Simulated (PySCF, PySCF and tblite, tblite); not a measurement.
# C₆H₈N₂: a path driven as pyramidal inversion, and NMR exchange

How fast is pyramidal inversion in C₆H₈N₂ (`[H]/N=C(\CN)C1=CC1=C`), and when do the exchanging lines merge?

Programs: PySCF 2.14.0 with density-fitted response routines of our own, and tblite 0.8.0. All values are computed, except where a source is named. Atoms count from 0 throughout.

### 1 The starting structure

16 atoms, charge 0, multiplicity 1; geometry from: force field or distance geometry start.

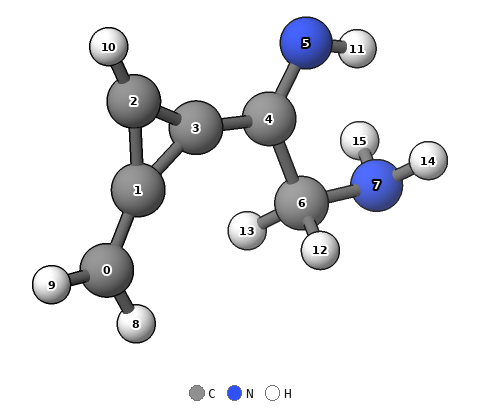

The starting geometry (carbon grey, nitrogen blue, hydrogen white), atoms numbered.

### 2 GFN2-xTB relaxation, start minimum

Job settings and geometry (Å):

```
{"job": {"xc": "GFN2-xTB", "basis": "xTB", "kind": "relax"}, "charge": 0, "multiplicity": 1}
C      2.679900    -0.802200    -0.510300
C      1.878700    -0.417800     0.459100
C      1.682400    -0.141300     1.810600
C      0.661400    -0.003300     0.962500
C     -0.682900     0.272900     0.551000
N     -1.573200     0.658700     1.409700
C     -1.000800     0.109700    -0.944300
N     -2.394400     0.433300    -1.233700
H      2.313100    -0.879700    -1.527000
H      3.707100    -1.045900    -0.317900
H      1.964700    -0.045900     2.813300
H     -2.468700     0.816100     0.949300
H     -0.352600     0.765800    -1.511900
H     -0.794600    -0.929600    -1.235600
H     -2.603400     1.403500    -0.983300
H     -3.024300    -0.185400    -0.703000
```

On the command line:

```sh
OMP_NUM_THREADS=1 python ens_run.py task.json out
```

This one command runs the whole study; its stages follow in the order run.

Standard output:

```text
step      E/eV     max force
  0    -614.71154    4.503
  1    -614.69328    5.937
  2    -614.90327    0.940
  3    -614.92095    0.829
  4    -614.93732    0.328
  5    -614.95525    0.339
  6    -614.96298    0.295
  7    -614.97401    0.335
  8    -614.98262    0.255
  9    -614.98886    0.193
 10    -614.99320    0.201
 11    -614.99765    0.174
 12    -615.00144    0.174
 13    -615.00462    0.194
 14    -615.00744    0.177
 15    -615.00965    0.107
 16    -615.01082    0.070
 17    -615.01127    0.051
 18    -615.01152    0.049
 19    -615.01175    0.041
 20    -615.01193    0.031
 21    -615.01205    0.029
 22    -615.01217    0.029
 23    -615.01236    0.048
 24    -615.01262    0.054
 25    -615.01286    0.039
 26    -615.01302    0.026
 27    -615.01312    0.021
 28    -615.01323    0.034
 29    -615.01333    0.034
 30    -615.01342    0.021
 31    -615.01348    0.023
 32    -615.01356    0.031
 33    -615.01367    0.036
 34    -615.01379    0.034
 35    -615.01392    0.028
 36    -615.01404    0.034
 37    -615.01419    0.037
 38    -615.01435    0.036
 39    -615.01448    0.031
 40    -615.01456    0.027
 41    -615.01465    0.023
 42    -615.01476    0.033
 43    -615.01491    0.041
 44    -615.01506    0.038
 45    -615.01516    0.024
 46    -615.01522    0.021
 47    -615.01526    0.021
 48    -615.01528    0.012
 49    -615.01530    0.008
 50    -615.01530    0.007
 51    -615.01531    0.006
 52    -615.01531    0.006
 53    -615.01532    0.006
 54    -615.01532    0.004
 55    -615.01532    0.003
```

Relaxing gained 0.304 eV and moved the atoms by 0.11 Å on average (rms).

### 3 Relaxed scan, inversion

Job settings and geometry (Å):

```
{"job": {"xc": "GFN2-xTB", "basis": "xTB", "coordinate": [["t", [15, 6, 14, 7], 0.3333333333333333], ["t", [6, 14, 15, 7], 0.3333333333333333], ["t", [14, 15, 6, 7], 0.3333333333333333]], "kind": "drive"}, "charge": 0, "multiplicity": 1}
C      2.790308    -0.831149    -0.508145
C      1.948615    -0.448068     0.422275
C      1.612375    -0.125214     1.786308
C      0.635716    -0.019822     0.881515
C     -0.724283     0.287211     0.552543
N     -1.508426     0.653621     1.479571
C     -1.071729     0.130316    -0.922380
N     -2.438801     0.432819    -1.288849
H      2.487032    -0.926153    -1.536706
H      3.815271    -1.064476    -0.276019
H      1.921517    -0.033998     2.799702
H     -2.460768     0.856217     1.173744
H     -0.405834     0.780637    -1.499881
H     -0.854225    -0.902430    -1.215491
H     -2.667952     1.395213    -1.061324
H     -3.086413    -0.175780    -0.798274
```

Standard output:

```text
point  coordinate     E/eV
  0    -26.900     -614.98061
  1    -18.400     -614.90769
  2     -9.400     -614.84109
  3     -0.100     -614.81084
  4      9.200     -614.82507
  5     18.200     -614.87540
  6     26.700     -614.93218
  7     34.400     -614.95175
```

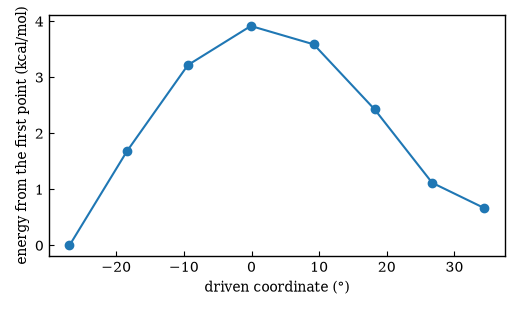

Energy along the scan.

### 4 Nudged elastic band, leg 1

Changed since step 3:

```diff
@@ -1,2 +1,2 @@
-{"job": {"xc": "GFN2-xTB", "basis": "xTB", "coordinate": [["t", [15, 6, 14, 7], 0.3333333333333333], ["t", [6, 14, 15, 7], 0.3333333333333333], ["t", [14, 15, 6, 7], 0.3333333333333333]], "kind": "drive"}, "charge": 0, "multiplicity": 1}
+{"job": {"xc": "GFN2-xTB", "basis": "xTB", "kind": "neb"}, "charge": 0, "multiplicity": 1}
 C      2.790308    -0.831149    -0.508145
```

Standard output:

```text
image   E - E0 / eV
  0       0.0000
  1       0.2049
  2       0.0702
  3       0.0543
  4       0.0279
  5       0.0073
  6       0.0022
```

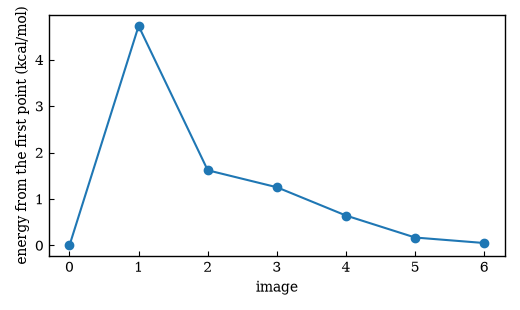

Energy along the band.

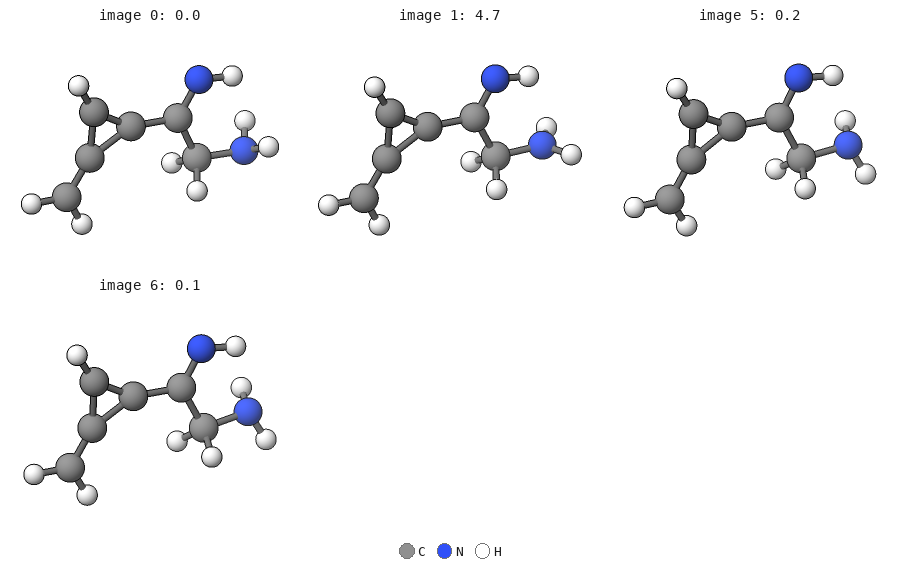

Images along the band, with energies in kcal/mol.

### 5 Saddle search, leg 1

Job settings and geometry (Å):

```
{"job": {"xc": "GFN2-xTB", "basis": "xTB", "kind": "saddle"}, "charge": 0, "multiplicity": 1}
C      2.810046    -0.841229    -0.508867
C      1.976370    -0.455800     0.428802
C      1.660376    -0.133480     1.797396
C      0.670730    -0.024629     0.906594
C     -0.695160     0.288421     0.608429
N     -1.470667     0.649252     1.543616
C     -1.104379     0.153402    -0.859194
N     -2.474676     0.471952    -1.106517
H      2.501154    -0.937539    -1.535714
H      3.836295    -1.076295    -0.283499
H      1.983632    -0.042930     2.806776
H     -2.414940     0.843302     1.203634
H     -0.454464     0.810416    -1.448971
H     -0.896812    -0.877127    -1.170376
H     -2.748856     1.405257    -1.327796
H     -3.178649    -0.232974    -1.054312
```

Standard output:

```text
step      E/eV     max force
  0    -614.81039   0.0479
  1    -614.81075   0.0154
  2    -614.81076   0.0057
  3    -614.81076   0.0014
lowest wavenumbers (cm-1): -732.4 26.8 65.4 95.7 154.2 216.3
```

Point group Cs; 1 imaginary mode, 732i cm⁻¹, carried by H15, H14, N7. Steps downhill from it reached both ends.

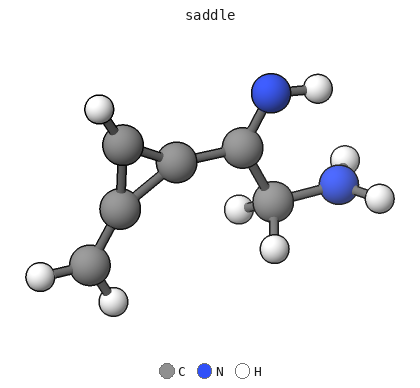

The saddle point.

### 6 Shieldings, start: BP86/pcSseg-1

Job settings and geometry (Å):

```
{"job": {"kind": "nmr", "xc": "BP86", "basis": "pcSseg-1", "pop": false}, "charge": 0, "multiplicity": 1}
C      2.790308    -0.831149    -0.508145
C      1.948615    -0.448068     0.422275
C      1.612375    -0.125214     1.786308
C      0.635716    -0.019822     0.881515
C     -0.724283     0.287211     0.552543
N     -1.508426     0.653621     1.479571
C     -1.071729     0.130316    -0.922380
N     -2.438801     0.432819    -1.288849
H      2.487032    -0.926153    -1.536706
H      3.815271    -1.064476    -0.276019
H      1.921517    -0.033998     2.799702
H     -2.460768     0.856217     1.173744
H     -0.405834     0.780637    -1.499881
H     -0.854225    -0.902430    -1.215491
H     -2.667952     1.395213    -1.061324
H     -3.086413    -0.175780    -0.798274
```

Standard output:

```text
coarse grid: 13600 points
cycle   1  E = -342.6034613123  dE =  1.138e+00  |g| = 6.933e-01  |ddm| = 3.984e+00
cycle   2  E = -342.3592769705  dE =  2.442e-01  |g| = 1.215e+00  |ddm| = 2.412e+00
cycle   3  E = -342.6992338185  dE = -3.400e-01  |g| = 3.077e-01  |ddm| = 1.540e+00
cycle   4  E = -342.7226182779  dE = -2.338e-02  |g| = 8.157e-02  |ddm| = 3.893e-01
cycle   5  E = -342.7238216756  dE = -1.203e-03  |g| = 4.128e-02  |ddm| = 1.366e-01
cycle   6  E = -342.7241922329  dE = -3.706e-04  |g| = 1.546e-02  |ddm| = 6.488e-02
cycle   7  E = -342.7242526029  dE = -6.037e-05  |g| = 5.493e-03  |ddm| = 1.956e-02
cycle   8  E = -342.7242596889  dE = -7.086e-06  |g| = 2.409e-03  |ddm| = 8.240e-03
final grid: 132208 points
cycle   9  E = -342.7841436638  dE = -3.724e-05  |g| = 9.823e-03  |ddm| = 6.644e-02
cycle  10  E = -342.7840481820  dE =  9.548e-05  |g| = 2.210e-02  |ddm| = 3.148e-02
cycle  11  E = -342.7841613647  dE = -1.132e-04  |g| = 4.220e-03  |ddm| = 2.396e-02
cycle  12  E = -342.7841660477  dE = -4.683e-06  |g| = 8.391e-04  |ddm| = 5.197e-03
cycle  13  E = -342.7841663232  dE = -2.755e-07  |g| = 4.205e-04  |ddm| = 1.097e-03
cycle  14  E = -342.7841662893  dE =  3.391e-08  |g| = 1.733e-04  |ddm| = 5.686e-04
cycle  15  E = -342.7841662958  dE = -6.523e-09  |g| = 4.062e-05  |ddm| = 2.030e-04
cycle  16  E = -342.7841662962  dE = -3.720e-10  |g| = 1.618e-05  |ddm| = 5.992e-05
converged SCF energy = -342.7841662962

GIAO shielding tensors (ppm)
atom      isotropic    diamagn.    paramagn.     s11        s22        s33       span
  0 C      114.582     258.729    -144.147     48.143    123.475    172.127    123.983
  1 C       58.051     259.332    -201.281    -54.899     32.898    196.153    251.051
  2 C       36.839     257.290    -220.451    -52.827    -19.917    183.262    236.089
  3 C       36.119     244.999    -208.880    -58.393      2.536    164.214    222.607
  4 C       10.689     253.164    -242.475   -112.220     24.966    119.321    231.540
  5 N     -102.372     319.083    -421.455   -514.327    -74.740    281.952    796.279
  6 C      123.448     249.432    -125.983    103.999    116.857    149.488     45.489
  7 N      240.359     314.974     -74.615    198.773    240.763    281.543     82.770
  8 H       27.562      34.382      -6.820     24.324     27.472     30.891      6.567
  9 H       27.496      26.534       0.962     24.620     26.838     31.028      6.408
 10 H       23.107      34.959     -11.852     20.734     23.741     24.845      4.111
 11 H       18.915      33.518     -14.603      5.640     22.868     28.235     22.595
 12 H       27.914      31.523      -3.609     22.739     28.424     32.578      9.840
 13 H       27.913      31.528      -3.615     22.743     28.418     32.577      9.835
 14 H       31.148      31.624      -0.475     25.356     27.102     40.987     15.631
 15 H       31.151      31.621      -0.470     25.355     27.099     40.998     15.643
```

Wall time 60 s (1 thread of Intel Xeon Platinum 8488C, shared host); peak memory 0.65 GiB.

This run: HOMO -5.27 eV, LUMO -2.95 eV; dipole 1.19 D.

### 7 Shieldings, saddle of leg 1: BP86/pcSseg-1

Job settings and geometry (Å):

```
{"job": {"kind": "nmr", "xc": "BP86", "basis": "pcSseg-1", "pop": false}, "charge": 0, "multiplicity": 1}
C      2.790509    -0.833060    -0.517160
C      1.967629    -0.451848     0.431036
C      1.660412    -0.135916     1.803409
C      0.665946    -0.021376     0.919108
C     -0.697789     0.290800     0.615832
N     -1.479011     0.656437     1.543915
C     -1.092288     0.146616    -0.854432
N     -2.461762     0.470215    -1.098343
H      2.468240    -0.921548    -1.540642
H      3.818962    -1.071567    -0.306342
H      1.991186    -0.052332     2.810611
H     -2.422823     0.850070     1.201952
H     -0.433971     0.796766    -1.443279
H     -0.882469    -0.886210    -1.157863
H     -2.728285     1.399802    -1.342810
H     -3.164486    -0.236848    -1.064992
```

Standard output:

```text
coarse grid: 13600 points
cycle   1  E = -342.5985473165  dE =  1.165e+00  |g| = 6.986e-01  |ddm| = 3.985e+00
cycle   2  E = -342.3319512491  dE =  2.666e-01  |g| = 1.252e+00  |ddm| = 2.125e+00
cycle   3  E = -342.6870690691  dE = -3.551e-01  |g| = 3.502e-01  |ddm| = 1.531e+00
cycle   4  E = -342.7182866704  dE = -3.122e-02  |g| = 8.856e-02  |ddm| = 4.298e-01
cycle   5  E = -342.7196149161  dE = -1.328e-03  |g| = 4.845e-02  |ddm| = 1.641e-01
cycle   6  E = -342.7201682338  dE = -5.533e-04  |g| = 2.033e-02  |ddm| = 7.424e-02
cycle   7  E = -342.7202749536  dE = -1.067e-04  |g| = 4.040e-03  |ddm| = 2.230e-02
cycle   8  E = -342.7202776236  dE = -2.670e-06  |g| = 2.625e-03  |ddm| = 7.429e-03
final grid: 132208 points
cycle   9  E = -342.7803144864  dE = -3.901e-05  |g| = 9.309e-03  |ddm| = 7.479e-02
cycle  10  E = -342.7802211850  dE =  9.330e-05  |g| = 2.190e-02  |ddm| = 2.962e-02
cycle  11  E = -342.7803321411  dE = -1.110e-04  |g| = 3.289e-03  |ddm| = 2.194e-02
cycle  12  E = -342.7803347933  dE = -2.652e-06  |g| = 7.133e-04  |ddm| = 3.880e-03
cycle  13  E = -342.7803348951  dE = -1.018e-07  |g| = 2.977e-04  |ddm| = 8.510e-04
cycle  14  E = -342.7803349153  dE = -2.015e-08  |g| = 1.032e-04  |ddm| = 3.827e-04
cycle  15  E = -342.7803349177  dE = -2.437e-09  |g| = 3.718e-05  |ddm| = 1.374e-04
cycle  16  E = -342.7803349181  dE = -3.392e-10  |g| = 1.695e-05  |ddm| = 5.695e-05
converged SCF energy = -342.7803349181

GIAO shielding tensors (ppm)
atom      isotropic    diamagn.    paramagn.     s11        s22        s33       span
  0 C      115.685     258.717    -143.032     50.095    125.690    171.269    121.174
  1 C       57.910     259.052    -201.142    -55.568     32.081    197.218    252.786
  2 C       37.889     257.286    -219.397    -52.304    -17.233    183.205    235.509
  3 C       36.195     243.670    -207.476    -59.365      2.111    165.837    225.202
  4 C       12.461     252.269    -239.808   -110.420     30.319    117.485    227.905
  5 N     -115.785     319.968    -435.753   -533.618    -98.708    284.969    818.587
  6 C      125.926     247.663    -121.737    101.071    123.959    152.749     51.678
  7 N      256.290     314.633     -58.343    194.533    277.574    296.762    102.228
  8 H       27.660      34.496      -6.836     24.378     27.621     30.981      6.603
  9 H       27.568      26.452       1.115     24.624     26.935     31.144      6.520
 10 H       23.136      34.827     -11.691     20.801     23.723     24.886      4.086
 11 H       17.994      33.296     -15.302      4.508     21.158     28.315     23.807
 12 H       27.813      31.315      -3.502     22.142     28.550     32.748     10.606
 13 H       27.812      31.316      -3.503     22.139     28.548     32.751     10.612
 14 H       31.127      30.834       0.294     24.131     26.591     42.659     18.528
 15 H       31.129      30.836       0.293     24.132     26.593     42.660     18.528
```

It took 70 s on 1 thread of Intel Xeon Platinum 8488C, shared host; peak memory 0.69 GiB.

This run: HOMO -5.13 eV, LUMO -2.74 eV; dipole 2.18 D.

The fields below are evaluated on a grid from the run's orbitals.

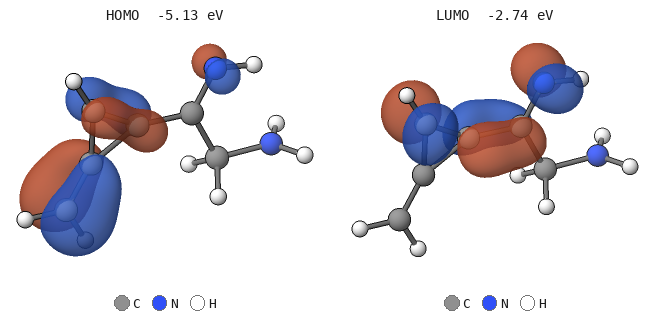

BP86/pcSseg-1 orbitals near the gap, drawn at the value that encloses 70 % of each; the two colours are the two signs.

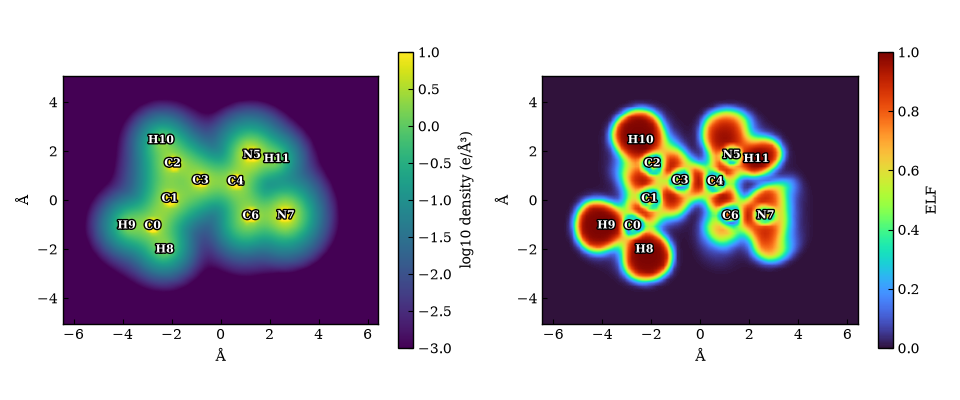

Density (left) and ELF (right) in a plane through or near 12 of the atoms.

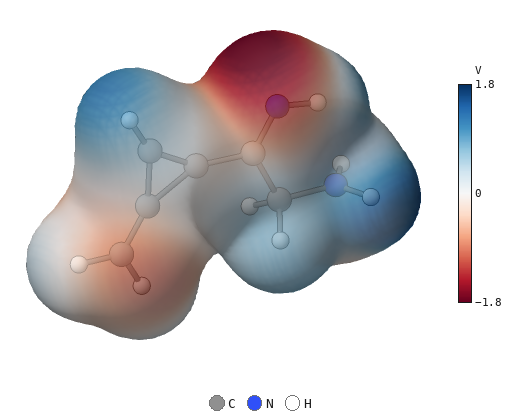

The potential that a unit positive charge feels on the 0.002 e/bohr³ surface, from -1.80 V near N5 to 1.68 V near H15.

### 8 Shieldings, end: BP86/pcSseg-1

Job settings and geometry (Å):

```
{"job": {"kind": "nmr", "xc": "BP86", "basis": "pcSseg-1", "pop": false}, "charge": 0, "multiplicity": 1}
C      2.746166    -0.860359    -0.540749
C      1.930829    -0.498152     0.421397
C      1.620704    -0.258887     1.808626
C      0.646138    -0.034157     0.923541
C     -0.698971     0.367641     0.635891
N     -1.466239     0.687843     1.590847
C     -1.070252     0.364871    -0.835969
N     -2.505194     0.525298    -0.990514
H      2.436487    -0.863085    -1.571983
H      3.757388    -1.166595    -0.334593
H      1.940584    -0.260574     2.822680
H     -2.392902     0.974866     1.278134
H     -0.572494     1.219898    -1.306585
H     -0.661439    -0.550381    -1.297673
H     -2.750400     0.672803    -1.962067
H     -2.989978    -0.306386    -0.667654
```

Standard output:

```text
coarse grid: 13600 points
cycle   1  E = -342.6066045496  dE =  1.138e+00  |g| = 6.877e-01  |ddm| = 3.989e+00
cycle   2  E = -342.3413237881  dE =  2.653e-01  |g| = 1.239e+00  |ddm| = 2.225e+00
cycle   3  E = -342.6921482268  dE = -3.508e-01  |g| = 3.527e-01  |ddm| = 1.615e+00
cycle   4  E = -342.7236179091  dE = -3.147e-02  |g| = 9.110e-02  |ddm| = 4.295e-01
cycle   5  E = -342.7249858005  dE = -1.368e-03  |g| = 5.134e-02  |ddm| = 1.649e-01
cycle   6  E = -342.7256312730  dE = -6.455e-04  |g| = 2.022e-02  |ddm| = 7.696e-02
cycle   7  E = -342.7257353106  dE = -1.040e-04  |g| = 4.743e-03  |ddm| = 2.328e-02
cycle   8  E = -342.7257396549  dE = -4.344e-06  |g| = 2.539e-03  |ddm| = 7.947e-03
final grid: 132208 points
cycle   9  E = -342.7850211949  dE = -3.640e-05  |g| = 9.327e-03  |ddm| = 6.314e-02
cycle  10  E = -342.7849326547  dE =  8.854e-05  |g| = 2.146e-02  |ddm| = 2.982e-02
cycle  11  E = -342.7850389872  dE = -1.063e-04  |g| = 3.325e-03  |ddm| = 2.194e-02
cycle  12  E = -342.7850417348  dE = -2.748e-06  |g| = 7.122e-04  |ddm| = 3.789e-03
cycle  13  E = -342.7850418647  dE = -1.298e-07  |g| = 3.085e-04  |ddm| = 8.554e-04
cycle  14  E = -342.7850418866  dE = -2.191e-08  |g| = 1.095e-04  |ddm| = 3.993e-04
cycle  15  E = -342.7850418894  dE = -2.837e-09  |g| = 3.750e-05  |ddm| = 1.491e-04
cycle  16  E = -342.7850418867  dE =  2.731e-09  |g| = 1.684e-05  |ddm| = 5.668e-05
cycle  17  E = -342.7850418868  dE = -7.378e-11  |g| = 2.426e-06  |ddm| = 2.213e-05
converged SCF energy = -342.7850418868

GIAO shielding tensors (ppm)
atom      isotropic    diamagn.    paramagn.     s11        s22        s33       span
  0 C      115.732     258.931    -143.199     49.707    125.396    172.094    122.387
  1 C       57.836     258.896    -201.060    -55.551     32.615    196.444    251.995
  2 C       38.735     256.951    -218.216    -51.325    -15.684    183.215    234.540
  3 C       35.848     244.392    -208.544    -59.601      3.942    163.203    222.804
  4 C       15.162     250.624    -235.462    -98.646     28.090    116.040    214.686
  5 N     -117.277     319.648    -436.925   -535.335    -94.289    277.794    813.129
  6 C      125.206     250.861    -125.655    107.033    122.100    146.485     39.452
  7 N      230.967     312.324     -81.357    197.812    237.437    257.652     59.840
  8 H       27.695      34.628      -6.933     24.450     27.624     31.011      6.561
  9 H       27.570      26.534       1.036     24.680     26.933     31.099      6.419
 10 H       23.216      34.760     -11.544     21.068     23.676     24.905      3.837
 11 H       18.265      32.384     -14.119      5.038     21.260     28.496     23.458
 12 H       27.859      31.178      -3.320     24.148     27.624     31.805      7.657
 13 H       27.398      33.161      -5.763     21.492     27.265     33.435     11.943
 14 H       30.468      28.998       1.470     23.445     27.716     40.242     16.797
 15 H       31.628      31.504       0.125     25.326     29.222     40.337     15.011
```

It took 63 s on 1 thread of Intel Xeon Platinum 8488C, shared host; peak memory 0.69 GiB.

In short: HOMO -5.19 eV, LUMO -2.83 eV; dipole 2.19 D.

[end of part 1 of 2]
